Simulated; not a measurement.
# Nudged elastic band of SnH5OF

The run: nudged elastic band of SnH5OF. Method and program: RKS PBE0-D4/def2-SVP.

It belongs to a series of runs on one base structure; here: band between the two ends. Figures and captions count atoms from 1; the log counts them from 0 in places.

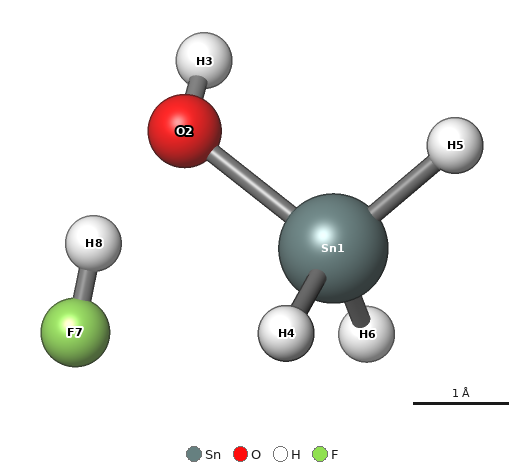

Fig. 1: The input geometry (ball-and-stick view, seen at a tilt; atoms are numbered from 1 in the order of the input). Sticks mark near contacts. Bond lengths as drawn: F–H 0.96 Å, H–O 0.96 Å, H–Sn 1.70 to 1.72 Å and O–Sn 2.03 Å.

The input:
```yaml
crystal:
  periodic: [false, false, false]
  atoms:
    - { symbol: Sn, position_ang: [-0.091867, 0.075973, -0.095354] }
    - { symbol: O, position_ang: [0.057231, -0.120115, 1.920332] }
    - { symbol: H, position_ang: [-0.772026, -0.013186, 2.399603] }
    - { symbol: H, position_ang: [1.509174, 0.304197, -0.610867] }
    - { symbol: H, position_ang: [-1.047018, 1.491015, -0.286712] }
    - { symbol: H, position_ang: [-0.893454, -1.290908, -0.726523] }
    - { symbol: F, position_ang: [1.329978, -2.118947, 1.305395] }
    - { symbol: H, position_ang: [0.872579, -1.452629, 1.818427] }
basis:
  gaussian: { orbitals: def2-SVP }
hamiltonian:
  xc: pbe0
  dispersion: d4
neb:
  order_check: false
  images: 5
  f_tol: 0.05
  max_iterations: 60
  spring: { min: 2.0, max: 10.0 }
  final_atoms:
    - { symbol: Sn, position_ang: [0.31141745, -0.11917748, -0.33147365] }
    - { symbol: O, position_ang: [-0.52166237, -0.35227556, 2.36924387] }
    - { symbol: H, position_ang: [-1.05472701, -1.14353544, 2.50483465] }
    - { symbol: H, position_ang: [1.27586169, -0.21524932, -1.75076614] }
    - { symbol: H, position_ang: [0.06861032, 1.4944327, 0.14822463] }
    - { symbol: H, position_ang: [-1.05643053, -1.12777704, -0.47562803] }
    - { symbol: F, position_ang: [1.55244151, -0.96780475, 0.95293165] }
    - { symbol: H, position_ang: [0.38908594, -0.6932131, 2.30693402] }
  initial_path:
    images:
      - { positions_ang: [[-0.091867, 0.075973, -0.095354], [0.057231, -0.120115, 1.920332], [-0.772026, -0.013186, 2.399603], [1.509174, 0.304197, -0.610867], [-1.047018, 1.491015, -0.286712], [-0.893454, -1.290908, -0.726523], [1.329978, -2.118947, 1.305395], [0.872579, -1.452629, 1.818427]] }
      - { positions_ang: [[-0.06607536, 0.05410918, -0.060776], [0.04607822, -0.08876776, 2.05281311], [-0.80737808, -0.11518369, 2.48816193], [1.54493171, 0.21317192, -0.60653387], [-0.98238585, 1.47178369, -0.36941286], [-0.87356768, -1.32922346, -0.67766615], [1.2669739, -1.98331604, 1.08573825], [0.83602014, -1.34717384, 1.81197659]] }
      - { positions_ang: [[-0.04028371, 0.03224537, -0.026198], [0.03492545, -0.05742052, 2.18529423], [-0.84273016, -0.21718138, 2.57672085], [1.58068943, 0.12214683, -0.60220073], [-0.9177537, 1.45255238, -0.45211372], [-0.85368137, -1.36753891, -0.6288093], [1.2039698, -1.84768508, 0.86608151], [0.79946127, -1.24171869, 1.80552617]] }
      - { positions_ang: [[-0.01449207, 0.01038155, 0.00838], [0.02377267, -0.02607328, 2.31777534], [-0.87808225, -0.31917907, 2.66527978], [1.61644714, 0.03112175, -0.5978676], [-0.85312155, 1.43332108, -0.53481458], [-0.83379505, -1.40585437, -0.57995246], [1.14096569, -1.71205412, 0.64642476], [0.76290241, -1.13626353, 1.79907576]] }
      - { positions_ang: [[0.09414444, -0.03280479, -0.10490455], [-0.15803901, -0.13480737, 2.33493152], [-0.93696383, -0.59396453, 2.61179807], [1.50291866, -0.05100194, -0.98216711], [-0.54587759, 1.45369162, -0.30713484], [-0.90800688, -1.31316193, -0.54517765], [1.2781243, -1.463971, 0.74859373], [0.63829692, -0.98858006, 1.96836184]] }
      - { positions_ang: [[0.20278095, -0.07599114, -0.2181891], [-0.33985069, -0.24354147, 2.35208769], [-0.99584542, -0.86874998, 2.55831636], [1.38939017, -0.13312563, -1.36646663], [-0.23863363, 1.47406216, -0.07945511], [-0.98221871, -1.22046949, -0.51040284], [1.4152829, -1.21588787, 0.85076269], [0.51369143, -0.84089658, 2.13764793]] }
      - { positions_ang: [[0.31141745, -0.11917748, -0.33147365], [-0.52166237, -0.35227556, 2.36924387], [-1.05472701, -1.14353544, 2.50483465], [1.27586169, -0.21524932, -1.75076614], [0.06861032, 1.4944327, 0.14822463], [-1.05643053, -1.12777704, -0.47562803], [1.55244151, -0.96780475, 0.95293165], [0.38908594, -0.6932131, 2.30693402]] }
```

Machine: 1 thread of Arm Neoverse V2, 24 GiB of memory available, shared host.

Command:
```bash
dft run input.yaml --threads 1 --pin off --max-ram 2048MiB --backend cpu --events-out ev --progress --plain --runs-dir out
```

Output:
```
Engine: dft, aarch64-unknown-linux-gnu
Functional definition: PBE0
  parameter a = 0.25
  parameter kappa = 0.804
  parameter beta = 0.06672455060314922
  exchange = (1 - a)*pbe_x(kappa = kappa, mu = beta*pi^2/3) + a*exact_x
  correlation = pbe_c(beta = beta)
921 factors; integrals over basis functions are off by at most 3.5e-4 eV
mean field evaluation 1: about -10663.3715 eV, gradient 5.2e1 eV
mean field evaluation 2: about -10654.0147 eV, gradient 8.7e1 eV
mean field evaluation 4: about -10667.9765 eV, gradient 3.8e0 eV
mean field evaluation 8: about -10668.0188 eV, gradient 5.7e-2 eV
mean field -10668.01877723 eV, -392.0424590204 hartree, gradient 7.1e-5 eV, S^2 0.000000; 0 other end points of the search recorded, 0 dependent functions left out
the calculation of the forces begins
reference -10668.01880499 eV, -392.0424600405 hartree; 22, 22 occupied and 57, 57 virtual orbitals, 921 factors
921 factors; integrals over basis functions are off by at most 1.3e-3 eV
mean field evaluation 16: about -10663.6849 eV, gradient 5.2e1 eV
mean field -10668.29361741 eV, -392.0525592106 hartree, gradient 1.2e-5 eV, S^2 0.000000; 0 other end points of the search recorded, 0 dependent functions left out
[... from here on the field's lines of each further geometry are left out, up to the last ...]
NEB iter   1: max|band force component| = 4.573e0 eV/Å  barrier→ = 1.9407 eV  barrier← = 2.2138 eV  Δτ_max = 0.2000 Å  (171 SCF iters)
NEB iter   2: max|band force component| = 2.947e0 eV/Å  barrier→ = 1.2515 eV  barrier← = 1.5246 eV  Δτ_max = 0.2000 Å  (143 SCF iters)
NEB iter   3: max|band force component| = 1.037e0 eV/Å  barrier→ = 0.4208 eV  barrier← = 0.6939 eV  Δτ_max = 0.1999 Å  (140 SCF iters)
NEB iter   4: max|band force component| = 5.231e-1 eV/Å  barrier→ = 0.2829 eV  barrier← = 0.5560 eV  Δτ_max = 0.1313 Å  (145 SCF iters)
NEB iter   5: max|band force component| = 9.558e-1 eV/Å  barrier→ = 0.2758 eV  barrier← = 0.5489 eV  Δτ_max = 0.0653 Å  (146 SCF iters)
NEB iter   6: max|band force component| = 3.860e-1 eV/Å  barrier→ = 0.2656 eV  barrier← = 0.5387 eV  CI = image 2  Δτ_max = 0.0833 Å  (148 SCF iters)
NEB iter   7: max|band force component| = 3.027e-1 eV/Å  barrier→ = 0.2775 eV  barrier← = 0.5506 eV  CI = image 2  Δτ_max = 0.1035 Å  (147 SCF iters)
NEB iter   8: max|band force component| = 3.098e-1 eV/Å  barrier→ = 0.2753 eV  barrier← = 0.5484 eV  CI = image 2  Δτ_max = 0.0472 Å  (146 SCF iters)
NEB iter   9: max|band force component| = 1.914e-1 eV/Å  barrier→ = 0.2746 eV  barrier← = 0.5477 eV  CI = image 2  Δτ_max = 0.0522 Å  (143 SCF iters)
NEB iter  10: max|band force component| = 9.398e-2 eV/Å  barrier→ = 0.2738 eV  barrier← = 0.5469 eV  CI = image 2  Δτ_max = 0.1029 Å  (148 SCF iters)
NEB iter  11: max|band force component| = 1.448e-1 eV/Å  barrier→ = 0.2736 eV  barrier← = 0.5467 eV  CI = image 2  Δτ_max = 0.0522 Å  (147 SCF iters)
NEB iter  12: max|band force component| = 1.363e-1 eV/Å  barrier→ = 0.2734 eV  barrier← = 0.5465 eV  CI = image 2  Δτ_max = 0.0519 Å  (129 SCF iters)
NEB iter  13: max|band force component| = 1.325e-1 eV/Å  barrier→ = 0.2733 eV  barrier← = 0.5464 eV  CI = image 2  Δτ_max = 0.0092 Å  (135 SCF iters)
NEB iter  14: max|band force component| = 1.026e-1 eV/Å  barrier→ = 0.2732 eV  barrier← = 0.5463 eV  CI = image 2  Δτ_max = 0.0261 Å  (111 SCF iters)
NEB iter  15: max|band force component| = 9.034e-2 eV/Å  barrier→ = 0.2732 eV  barrier← = 0.5463 eV  CI = image 2  Δτ_max = 0.0101 Å  (124 SCF iters)
the calculation of the forces begins
reference -10668.14747630 eV, -392.0471886239 hartree; 22, 22 occupied and 57, 57 virtual orbitals, 921 factors
921 factors; integrals over basis functions are off by at most 6.3e-4 eV
mean field -10667.74434284 eV, -392.0323737425 hartree, gradient 3.4e-5 eV, S^2 0.000000; 1 other end points of the search recorded, 0 dependent functions left out
the calculation of the forces begins
reference -10667.74437093 eV, -392.0323747749 hartree; 22, 22 occupied and 57, 57 virtual orbitals, 921 factors
NEB iter  16: max|band force component| = 1.720e-2 eV/Å  barrier→ = 0.2732 eV  barrier← = 0.5463 eV  CI = image 2  Δτ_max = 0.0000 Å  (238 SCF iters)
```

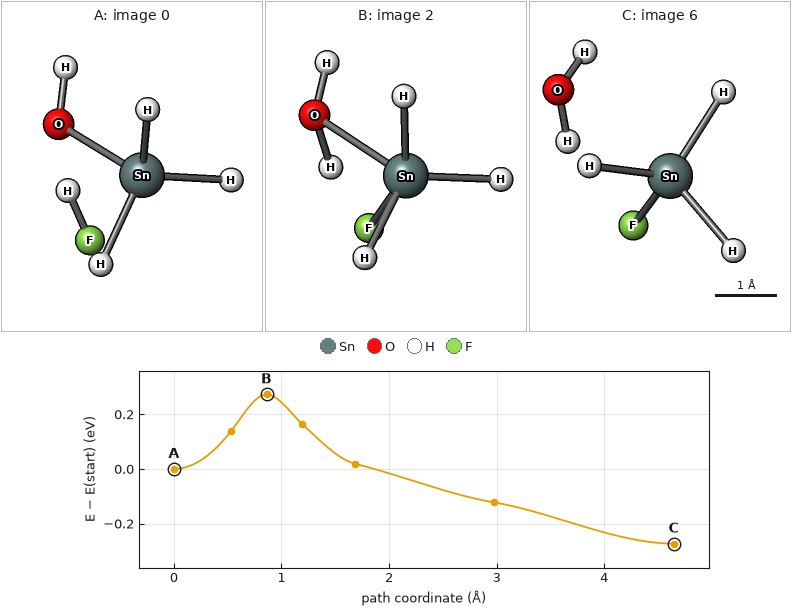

Fig. 2: Images of the last band (counted from 0; ball-and-stick, seen at a tilt) above the energy along the path; the line is a cubic interpolation that uses the forces. The highest image is number 2, 0.273 eV above the start and 0.546 eV above the end (the climbing image); the end lies 0.273 eV below the start. The path is 4.65 Å long. The band converged in 16 iterations.

```
Total energy: -10667.84076202 eV, -392.0359170822 hartree
Atom 0 at     0.065667    -0.148869    -0.111584 Å, force     0.001839    -0.001054    -0.001034 eV/Å
Atom 1 at     0.126180    -0.076535     2.066792 Å, force     0.000233     0.003651    -0.000928 eV/Å
Atom 2 at    -0.715265    -0.118295     2.535612 Å, force     0.000105    -0.002399    -0.000270 eV/Å
Atom 3 at     1.599354     0.250370    -0.730261 Å, force    -0.000957    -0.000406     0.000250 eV/Å
Atom 4 at    -0.925744     1.274623    -0.114670 Å, force    -0.000572     0.001214     0.000452 eV/Å
Atom 5 at    -0.861402    -1.388954    -0.833767 Å, force     0.000624    -0.000041     0.000929 eV/Å
Atom 6 at     1.049431    -1.829668     1.034041 Å, force    -0.000851     0.000265    -0.001057 eV/Å
Atom 7 at     0.626376    -1.087272     1.878138 Å, force    -0.000420    -0.001231     0.001658 eV/Å
Dipole moment:    -0.432661     0.234815     0.021657 e Å
this run last wrote the band of iteration 16 to [file]
```

The last band as extended XYZ (Å, eV, eV/Å):
```
8
Properties=species:S:1:pos:R:3:forces:R:3 image=0 energy=-10668.11390
Sn   -0.0919    0.0760   -0.0954   -0.0028   0.0075  -0.0072
O     0.0572   -0.1201    1.9203   -0.0069   0.0072   0.0201
H    -0.7720   -0.0132    2.3996    0.0161  -0.0088  -0.0160
H     1.5092    0.3042   -0.6109   -0.0011   0.0036   0.0050
H    -1.0470    1.4910   -0.2867   -0.0033   0.0000  -0.0069
H    -0.8935   -1.2909   -0.7265    0.0008  -0.0014   0.0057
F     1.3300   -2.1189    1.3054    0.0005  -0.0176  -0.0044
H     0.8726   -1.4526    1.8184   -0.0033   0.0095   0.0036
8
Properties=species:S:1:pos:R:3:forces:R:3 image=1 energy=-10667.97350
Sn    0.0039   -0.0563   -0.0795   -0.1015   0.1456   0.0475
O     0.0977   -0.0692    2.0099   -0.0426   0.0229  -0.0947
H    -0.7401   -0.0765    2.4866   -0.0382   0.0912  -0.0836
H     1.5683    0.2605   -0.6743   -0.0501  -0.0066   0.0861
H    -0.9785    1.3494   -0.1685   -0.0788   0.1235  -0.1039
H    -0.8448   -1.3656   -0.7805    0.0210   0.0298   0.1004
F     1.1223   -1.9127    1.1270    0.1137  -0.1426   0.1672
H     0.7358   -1.2541    1.8037    0.1766  -0.2639  -0.1190
8
Properties=species:S:1:pos:R:3:forces:R:3 image=2 energy=-10667.84073
Sn    0.0657   -0.1489   -0.1116    0.0018  -0.0011  -0.0010
O     0.1262   -0.0765    2.0668    0.0002   0.0037  -0.0009
H    -0.7153   -0.1183    2.5356    0.0001  -0.0024  -0.0003
H     1.5994    0.2504   -0.7303   -0.0010  -0.0004   0.0003
H    -0.9257    1.2746   -0.1147   -0.0006   0.0012   0.0005
H    -0.8614   -1.3890   -0.8338    0.0006   0.0000   0.0009
F     1.0494   -1.8297    1.0340   -0.0009   0.0003  -0.0011
H     0.6264   -1.0873    1.8781   -0.0004  -0.0012   0.0017
8
Properties=species:S:1:pos:R:3:forces:R:3 image=3 energy=-10667.95000
Sn    0.1144   -0.2308   -0.1656    0.0589  -0.0970  -0.0637
O     0.1411   -0.0460    2.1479    0.0142   0.0254   0.1072
H    -0.7150   -0.1303    2.5826   -0.0015  -0.0185   0.0569
H     1.6156    0.2518   -0.8071    0.0218   0.0117  -0.0915
H    -0.8830    1.1928   -0.0483    0.0484  -0.0982   0.0876
H    -0.8721   -1.3970   -0.9341   -0.0117  -0.0075  -0.1283
F     1.0023   -1.7986    0.9162   -0.0563   0.0388  -0.1487
H     0.5613   -0.9666    2.0326   -0.0739   0.1453   0.1805
8
Properties=species:S:1:pos:R:3:forces:R:3 image=4 energy=-10668.09425
Sn    0.1304   -0.2836   -0.2630    0.0242  -0.0382  -0.0512
O     0.1944    0.0001    2.3001    0.0248   0.0526   0.0750
H    -0.6882   -0.1074    2.6729    0.0240   0.0216   0.0466
H     1.6206    0.2877   -0.8643   -0.0007   0.0065  -0.0407
H    -0.9003    1.0480    0.0930   -0.0181  -0.0830   0.0641
H    -0.7979   -1.3491   -1.2326    0.0330   0.0117  -0.1471
F     0.8565   -1.8108    0.8359   -0.0793  -0.0140  -0.0306
H     0.5491   -0.9094    2.1824   -0.0080   0.0426   0.0839
8
Properties=species:S:1:pos:R:3:forces:R:3 image=5 energy=-10668.23611
Sn    0.2486   -0.2565   -0.5284    0.0072   0.0044  -0.0202
O    -0.1701   -0.0534    2.6663   -0.0267  -0.0078   0.0292
H    -0.8894   -0.5727    3.0375   -0.0194  -0.0306   0.0324
H     1.5955    0.1059   -1.5142   -0.0061  -0.0179  -0.0488
H    -0.4435    1.1171    0.1906    0.0410  -0.0045   0.0014
H    -0.8910   -1.3017   -1.2542   -0.0045   0.0031  -0.0017
F     1.0764   -1.4400    0.8161    0.0163   0.0318  -0.0054
H     0.4381   -0.7233    2.3105   -0.0078   0.0214   0.0130
8
Properties=species:S:1:pos:R:3:forces:R:3 image=6 energy=-10668.38700
Sn    0.3114   -0.1192   -0.3315    0.0008   0.0289  -0.0075
O    -0.5217   -0.3523    2.3692   -0.0001  -0.0100  -0.0146
H    -1.0547   -1.1435    2.5048    0.0000   0.0036   0.0076
H     1.2759   -0.2152   -1.7508    0.0004  -0.0048  -0.0019
H     0.0686    1.4944    0.1482   -0.0032  -0.0007  -0.0030
H    -1.0564   -1.1278   -0.4756   -0.0087  -0.0060   0.0025
F     1.5524   -0.9678    0.9529    0.0124  -0.0107   0.0104
H     0.3891   -0.6932    2.3069   -0.0016  -0.0003   0.0064
```

Key numbers:

| quantity | value |
| --- | --- |
| outcome | converged |
| highest image above the start | 0.273 eV |
| highest image above the end | 0.546 eV |
| wall time | 4.1 min |
| peak memory | 0.15 GiB |

Notes:

Whether the highest image is a saddle point, and of what order, was not checked.
